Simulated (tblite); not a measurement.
Run report: C3H10NOSi2, geometry relaxation

System: C3H10NOSi2, multiplicity 2.
Method: GFN2-xTB geometry optimisation, gas phase (tblite 0.8.0).

It belongs to a series of runs on one base structure; here: H removed from sp3 C.

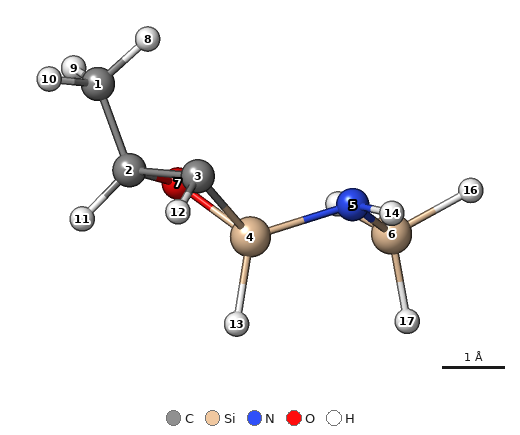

Figure 1. The input geometry (ball-and-stick view, seen at a tilt; atoms are numbered from 1 in the order of the input).

The input:
```
{"job": {"kind": "relax", "xc": "GFN2-xTB", "basis": "xTB"}, "charge": 0, "multiplicity": 2}
C     -2.777200     0.416000     0.511300
C     -1.700000    -0.344100    -0.207300
C     -0.976900    -1.242800     0.791200
Si     0.552100    -0.637600    -0.066500
N      1.797600    -0.097400     1.073800
Si     2.973100     1.004300     0.333900
O     -0.629100     0.525800    -0.469800
H     -2.488400     0.624600     1.575100
H     -2.970600     1.399400     0.020300
H     -3.691900    -0.210900     0.503800
H     -2.010300    -0.854600    -1.145000
H     -1.221300    -2.318900     0.621400
H      0.976300    -1.526300    -1.132400
H      2.198800    -0.825900     1.676900
H      2.288000     2.165000    -0.281300
H      3.788700     1.557600     1.448900
H      3.884100     0.377700    -0.614700
```

The first line tells a small driver script what to run in tblite; the rest is the geometry in Å.

Hardware: 1 CPU thread, shared host.

Run as:
```bash
OMP_NUM_THREADS=1 python <driver script> task.json out
```

What the program printed:
```
step      E/eV     max force
  0    -596.61152    2.819
  1    -596.93508    1.419
  2    -597.10831    1.103
  3    -597.17590    0.847
  4    -597.25019    0.538
  5    -597.27813    0.478
  6    -597.30448    0.537
  7    -597.33080    0.577
  8    -597.35516    0.396
  9    -597.36949    0.247
 10    -597.38110    0.248
 11    -597.39144    0.295
 12    -597.40125    0.262
 13    -597.40823    0.146
 14    -597.41226    0.138
 15    -597.41532    0.144
 16    -597.41866    0.145
 17    -597.42200    0.135
 18    -597.42505    0.118
 19    -597.42772    0.129
 20    -597.43010    0.115
 21    -597.43253    0.115
 22    -597.43568    0.138
 23    -597.44002    0.222
 24    -597.44546    0.257
 25    -597.45109    0.190
 26    -597.45643    0.191
 27    -597.45994    0.272
 28    -597.46472    0.218
 29    -597.46844    0.175
 30    -597.47284    0.113
 31    -597.47498    0.137
 32    -597.47923    0.176
 33    -597.48236    0.137
 34    -597.48507    0.112
 35    -597.48664    0.123
 36    -597.48825    0.088
 37    -597.48955    0.096
 38    -597.49068    0.077
 39    -597.49172    0.083
 40    -597.49314    0.096
 41    -597.49415    0.062
 42    -597.49472    0.059
 43    -597.49512    0.058
 44    -597.49568    0.069
 45    -597.49645    0.082
 46    -597.49731    0.076
 47    -597.49806    0.083
 48    -597.49876    0.076
 49    -597.49965    0.103
 50    -597.50099    0.124
 51    -597.50249    0.095
 52    -597.50370    0.092
 53    -597.50458    0.070
 54    -597.50545    0.111
 55    -597.50639    0.091
 56    -597.50723    0.112
 57    -597.50779    0.057
 58    -597.50807    0.057
 59    -597.50835    0.051
 60    -597.50888    0.041
 61    -597.50939    0.047
 62    -597.50985    0.048
 63    -597.51014    0.044
 64    -597.51032    0.033
 65    -597.51050    0.037
 66    -597.51075    0.039
 67    -597.51108    0.041
 68    -597.51139    0.060
 69    -597.51169    0.050
 70    -597.51194    0.039
 71    -597.51233    0.037
 72    -597.51261    0.039
 73    -597.51301    0.046
 74    -597.51344    0.056
 75    -597.51408    0.062
 76    -597.51475    0.097
 77    -597.51506    0.143
 78    -597.51574    0.079
 79    -597.51603    0.055
 80    -597.51640    0.060
 81    -597.51673    0.051
 82    -597.51705    0.038
 83    -597.51730    0.035
 84    -597.51750    0.042
 85    -597.51782    0.041
 86    -597.51824    0.041
 87    -597.51861    0.030
 88    -597.51878    0.033
 89    -597.51886    0.019
 90    -597.51895    0.018
 91    -597.51907    0.024
 92    -597.51925    0.040
 93    -597.51951    0.052
 94    -597.51983    0.053
 95    -597.52015    0.041
 96    -597.52049    0.037
 97    -597.52089    0.042
 98    -597.52137    0.043
 99    -597.52180    0.045
100    -597.52209    0.045
101    -597.52230    0.049
102    -597.52251    0.039
103    -597.52272    0.058
104    -597.52297    0.038
105    -597.52319    0.034
106    -597.52337    0.032
107    -597.52349    0.036
108    -597.52375    0.036
109    -597.52398    0.041
110    -597.52417    0.028
111    -597.52429    0.038
112    -597.52441    0.050
113    -597.52460    0.057
114    -597.52490    0.065
115    -597.52530    0.071
116    -597.52571    0.055
117    -597.52603    0.042
118    -597.52629    0.040
119    -597.52657    0.056
120    -597.52698    0.062
121    -597.52745    0.069
122    -597.52771    0.090
123    -597.52806    0.036
124    -597.52823    0.025
125    -597.52837    0.032
126    -597.52844    0.023
127    -597.52857    0.025
128    -597.52866    0.025
129    -597.52875    0.022
130    -597.52884    0.027
131    -597.52896    0.037
132    -597.52912    0.039
133    -597.52932    0.036
134    -597.52950    0.031
135    -597.52965    0.024
136    -597.52981    0.030
137    -597.52995    0.023
138    -597.53009    0.054
139    -597.53024    0.034
140    -597.53043    0.043
141    -597.53081    0.056
142    -597.53134    0.085
143    -597.53200    0.081
144    -597.53260    0.061
145    -597.53307    0.048
146    -597.53335    0.047
147    -597.53358    0.052
148    -597.53379    0.040
149    -597.53395    0.019
150    -597.53404    0.016
151    -597.53410    0.023
152    -597.53416    0.029
153    -597.53425    0.034
154    -597.53439    0.037
155    -597.53459    0.034
156    -597.53484    0.031
157    -597.53506    0.027
158    -597.53520    0.021
159    -597.53528    0.025
160    -597.53536    0.024
161    -597.53545    0.021
162    -597.53554    0.033
163    -597.53564    0.035
164    -597.53576    0.024
165    -597.53588    0.021
166    -597.53592    0.024
167    -597.53597    0.017
168    -597.53603    0.018
169    -597.53607    0.018
170    -597.53612    0.017
171    -597.53617    0.018
172    -597.53621    0.016
173    -597.53626    0.017
174    -597.53631    0.019
175    -597.53638    0.019
176    -597.53647    0.024
177    -597.53657    0.026
178    -597.53672    0.029
179    -597.53686    0.031
180    -597.53705    0.036
181    -597.53729    0.040
182    -597.53785    0.081
183    -597.53867    0.119
184    -597.53911    0.193
185    -597.54150    0.127
186    -597.54270    0.139
187    -597.54251    0.161
188    -597.54552    0.086
189    -597.54601    0.135
190    -597.54679    0.085
191    -597.54754    0.058
192    -597.54782    0.090
193    -597.54819    0.063
194    -597.54868    0.046
195    -597.54937    0.055
196    -597.55000    0.062
197    -597.55063    0.052
198    -597.55158    0.061
199    -597.55265    0.081
200    -597.55370    0.097
201    -597.54465    0.393
202    -597.55202    0.278
203    -597.55411    0.139
204    -597.55624    0.113
205    -597.55669    0.068
206    -597.55771    0.103
207    -597.55874    0.086
208    -597.56030    0.110
209    -597.56179    0.101
210    -597.55973    0.295
211    -597.56204    0.241
212    -597.56439    0.119
213    -597.56569    0.098
214    -597.56644    0.090
215    -597.56819    0.059
216    -597.56957    0.123
217    -597.56971    0.155
218    -597.57044    0.151
219    -597.57135    0.070
220    -597.57203    0.103
221    -597.57294    0.101
222    -597.57391    0.112
223    -597.57443    0.088
224    -597.57505    0.053
225    -597.57551    0.041
226    -597.57591    0.033
227    -597.57605    0.026
228    -597.57618    0.023
229    -597.57624    0.057
230    -597.57634    0.062
231    -597.57645    0.025
232    -597.57650    0.014
233    -597.57655    0.011
234    -597.57658    0.011
235    -597.57661    0.013
236    -597.57665    0.019
237    -597.57668    0.021
238    -597.57671    0.018
239    -597.57674    0.016
240    -597.57677    0.016
241    -597.57679    0.020
242    -597.57682    0.016
243    -597.57684    0.011
244    -597.57686    0.009
```

Trajectory as extended XYZ (Å, eV, eV/Å), 6 of the 245 frames kept, from step=0 to step=244:
```
17
Properties=species:S:1:pos:R:3:forces:R:3 step=0 energy=-596.61152
C    -2.7772    0.4160    0.5113   -1.2720   0.6390   0.3840
C    -1.7000   -0.3441   -0.2073    0.1810  -0.1750   1.4440
C    -0.9769   -1.2428    0.7912   -0.6160  -2.0330  -1.8530
Si    0.5521   -0.6376   -0.0665    0.3040   1.4360   1.8900
N     1.7976   -0.0974    1.0738    0.2340  -0.0820  -1.3040
Si    2.9731    1.0043    0.3339   -0.2900   0.5060   0.9130
O    -0.6291    0.5258   -0.4698    1.8920  -0.3970  -1.0600
H    -2.4884    0.6246    1.5751   -0.1340  -0.2540  -1.0320
H    -2.9706    1.3994    0.0203    0.0560  -0.8070   0.2810
H    -3.6919   -0.2109    0.5038    0.3650   0.5610   0.1160
H    -2.0103   -0.8546   -1.1450   -0.1300   0.2860   0.5740
H    -1.2213   -2.3189    0.6214   -0.1260   0.6120   0.7810
H     0.9763   -1.5263   -1.1324    0.1260   0.1200  -0.3620
H     2.1988   -0.8259    1.6769   -0.4200   0.5780  -0.5210
H     2.2880    2.1650   -0.2813    0.0530  -0.4980   0.0950
H     3.7887    1.5576    1.4489   -0.2120  -0.2950  -0.1830
H     3.8841    0.3777   -0.6147   -0.0120  -0.1960  -0.1630
17
Properties=species:S:1:pos:R:3:forces:R:3 step=49 energy=-597.49965
C    -2.5686    0.4449    0.5943    0.0030   0.0070  -0.0240
C    -1.7218   -0.4591   -0.2942   -0.0220  -0.0400   0.0040
C    -0.9734   -1.5195    0.4218    0.0710   0.0610  -0.0440
Si    0.5663   -0.7860   -0.3011    0.0300   0.0690   0.0090
N     1.7060   -0.1017    0.7999    0.0180  -0.0150  -0.0010
Si    2.9288    1.0741    0.4503   -0.0650   0.0060  -0.0150
O    -0.6158    0.2436   -0.8776   -0.0040  -0.0660   0.0240
H    -1.9645    0.7999    1.4240    0.0150   0.0480   0.0100
H    -2.9215    1.2943    0.0173    0.0070   0.0380  -0.0010
H    -3.4220   -0.1071    0.9783   -0.0040  -0.0310   0.0080
H    -2.3463   -0.8458   -1.1125   -0.0070  -0.0120   0.0030
H    -1.3834   -2.2330    1.1073   -0.0360  -0.0530  -0.0120
H     1.2428   -1.4489   -1.4123   -0.0380   0.0110   0.0130
H     1.6927   -0.4822    1.7294    0.0080   0.0160   0.0340
H     2.3218    2.2818   -0.1065   -0.0050  -0.0010  -0.0020
H     3.5777    1.3542    1.7329   -0.0030  -0.0280   0.0080
H     3.8742    0.5026   -0.5117    0.0320  -0.0090  -0.0130
17
Properties=species:S:1:pos:R:3:forces:R:3 step=98 energy=-597.52137
C    -2.5226    0.4626    0.6096   -0.0100  -0.0010   0.0370
C    -1.7120   -0.4751   -0.2797   -0.0170   0.0180   0.0090
C    -0.9598   -1.5360    0.4332   -0.0160  -0.0090   0.0310
Si    0.5810   -0.7937   -0.2802   -0.0090  -0.0070  -0.0130
N     1.7089   -0.1290    0.8416    0.0040   0.0060  -0.0130
Si    2.9128    1.0494    0.4446    0.0200   0.0060  -0.0100
O    -0.6100    0.2160   -0.8772   -0.0160  -0.0080  -0.0380
H    -1.8614    0.8940    1.3582   -0.0410  -0.0010  -0.0130
H    -2.9513    1.2634    0.0117    0.0270  -0.0240   0.0130
H    -3.3200   -0.0888    1.1027    0.0150   0.0060  -0.0140
H    -2.3595   -0.8672   -1.0769    0.0090   0.0020  -0.0170
H    -1.3865   -2.4241    0.8589    0.0090   0.0040  -0.0060
H     1.3072   -1.4150   -1.3776    0.0020   0.0000  -0.0010
H     1.4324   -0.1578    1.8090   -0.0170  -0.0030   0.0170
H     2.3474    2.3053   -0.0600    0.0220  -0.0050   0.0320
H     3.6288    1.2655    1.7039    0.0080   0.0210  -0.0140
H     3.7575    0.4426   -0.5822    0.0110  -0.0070  -0.0010
17
Properties=species:S:1:pos:R:3:forces:R:3 step=146 energy=-597.53335
C    -2.6787    0.3628    0.5974    0.0030  -0.0040   0.0250
C    -1.7557   -0.4947   -0.2619   -0.0120  -0.0080   0.0040
C    -0.9226   -1.4821    0.4676   -0.0040   0.0040  -0.0100
Si    0.5533   -0.6356   -0.2692    0.0150  -0.0040   0.0100
N     1.6754    0.0571    0.8387    0.0140   0.0130   0.0010
Si    3.0900    0.9698    0.4366   -0.0110   0.0450   0.0100
O    -0.7116    0.2934   -0.8441    0.0000  -0.0060   0.0080
H    -2.1041    0.8069    1.4068   -0.0070   0.0060  -0.0140
H    -3.1073    1.1580   -0.0079    0.0050  -0.0290   0.0140
H    -3.4749   -0.2493    1.0147    0.0140   0.0070  -0.0210
H    -2.3380   -0.9517   -1.0750   -0.0230   0.0110  -0.0050
H    -1.2748   -2.3941    0.9099   -0.0170   0.0030  -0.0060
H     1.2985   -1.2133   -1.3764   -0.0060  -0.0110  -0.0120
H     1.3248    0.2020    1.7728    0.0060   0.0050  -0.0070
H     2.7784    2.3361    0.0002    0.0100  -0.0070   0.0050
H     3.8839    1.0050    1.6666   -0.0020  -0.0010   0.0020
H     3.7564    0.2419   -0.6374    0.0150  -0.0240  -0.0040
17
Properties=species:S:1:pos:R:3:forces:R:3 step=195 energy=-597.54937
C    -2.7562    0.2091    0.7070   -0.0190   0.0000   0.0240
C    -1.8062   -0.4782   -0.2691    0.0090  -0.0110   0.0180
C    -0.8715   -1.4569    0.3369    0.0460   0.0080  -0.0070
Si    0.5082   -0.4205   -0.3554    0.0010  -0.0270   0.0040
N     1.5830    0.3812    0.7240    0.0300  -0.0270  -0.0310
Si    3.2403    0.8231    0.4833   -0.0320   0.0010  -0.0110
O    -0.8496    0.4407   -0.8063   -0.0210   0.0210   0.0010
H    -2.1870    0.6437    1.5255    0.0090  -0.0130  -0.0260
H    -3.3043    0.9997    0.2022    0.0230   0.0120  -0.0330
H    -3.4615   -0.5159    1.1046    0.0030  -0.0210   0.0080
H    -2.3876   -0.8994   -1.1020   -0.0140   0.0040   0.0020
H    -1.1425   -2.4060    0.7596   -0.0040   0.0190  -0.0100
H     1.2582   -0.9030   -1.5056   -0.0240   0.0140   0.0120
H     1.1349    0.8076    1.5197    0.0120   0.0240   0.0170
H     3.3661    2.0125   -0.3705    0.0160  -0.0460   0.0260
H     3.7634    1.0972    1.8236    0.0020   0.0070  -0.0120
H     3.9054   -0.3228   -0.1380   -0.0380   0.0350   0.0180
17
Properties=species:S:1:pos:R:3:forces:R:3 step=244 energy=-597.57686
C    -2.7182    0.0026    0.8753   -0.0020  -0.0060  -0.0040
C    -1.8109   -0.4324   -0.2711   -0.0040   0.0010   0.0000
C    -0.7145   -1.3595    0.0968    0.0050   0.0000   0.0000
Si    0.4534   -0.0788   -0.5713    0.0040   0.0020  -0.0010
N     1.5183    0.8319    0.4250   -0.0070  -0.0030   0.0030
Si    3.2110    0.5647    0.6545    0.0050   0.0000   0.0000
O    -1.0280    0.6620   -0.7586   -0.0010  -0.0090  -0.0010
H    -2.1105    0.3898    1.6892   -0.0010   0.0030  -0.0060
H    -3.3906    0.7843    0.5320    0.0020   0.0010   0.0090
H    -3.2978   -0.8461    1.2288   -0.0040   0.0000   0.0000
H    -2.4321   -0.8095   -1.0969    0.0020   0.0080   0.0000
H    -0.8376   -2.3444    0.5050    0.0010   0.0010   0.0000
H     1.1078   -0.3718   -1.8394   -0.0030  -0.0010  -0.0010
H     1.0788    1.5158    1.0188    0.0000   0.0020   0.0030
H     3.8897    0.7359   -0.6303    0.0000  -0.0020   0.0020
H     3.6367    1.5642    1.6342   -0.0010  -0.0030  -0.0050
H     3.4377   -0.7967    1.1475    0.0010   0.0050   0.0010
```

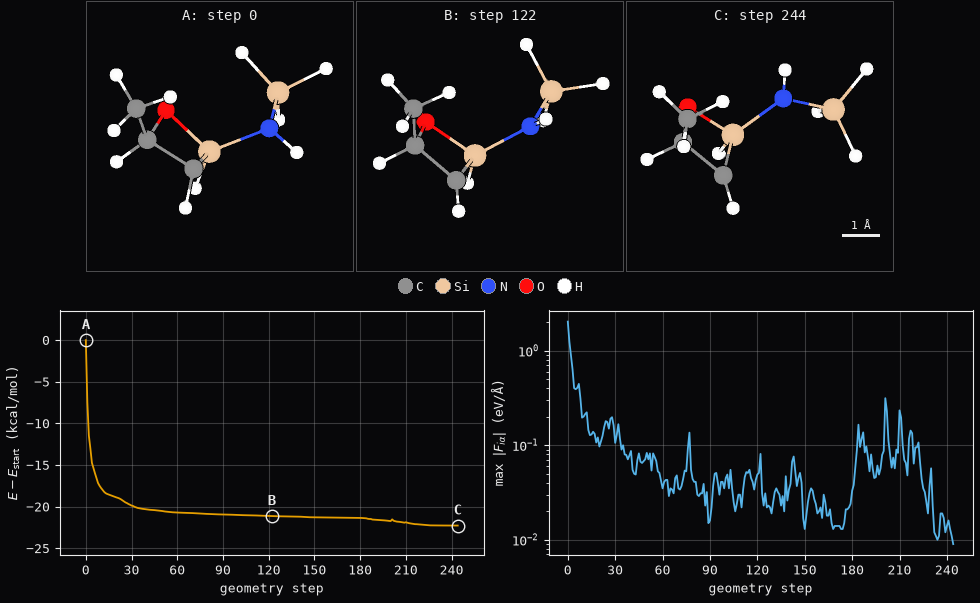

Figure 2. Frames of the relaxation (ball-and-stick view, seen at a tilt) above the curves, on which the letters mark them (steps are counted from 0).

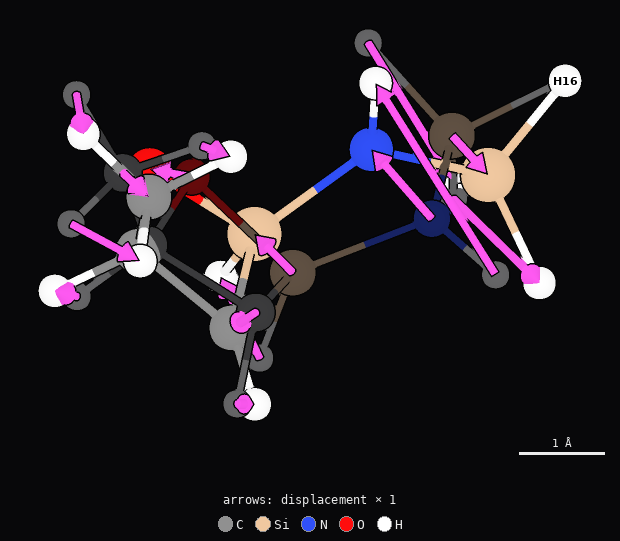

Figure 3. Start (faint) and end (solid) with the displacements as pink arrows, at true length (ball-and-stick view, seen at a tilt). The two geometries are laid on each other by the best rigid fit. The atom that moves furthest after the best rigid fit is H14 (2.68 Å). Largest moves by element: H 2.68 Å, N 1.15 Å, Si 0.73 Å, C 0.69 Å, O 0.51 Å. Among the contacts that change: Si4–N5 1.773 → 1.719 Å, N5–Si6 1.773 → 1.729 Å, C2–C3 1.526 → 1.482 Å, C3–H12 1.116 → 1.073 Å. Among the angles that change: Si4–C3–H12 115.1° → 147.3°, C2–C3–H12 111.4° → 125.7°, Si4–N5–Si6 112.8° → 127.0°. After 244 geometry steps the energy has fallen by 22.3 kcal/mol. Largest force component: 2 eV/Å at the start, 0.009 eV/Å at the end. (Atoms are counted from 1 in the order of the input.)

Results in brief:

- outcome: converged
- total energy: −597.5769 eV
- wall time: 1.9 s
- peak memory: 0.18 GiB

Hardware: one thread of Arm Neoverse V1. The machine was shared with other jobs.
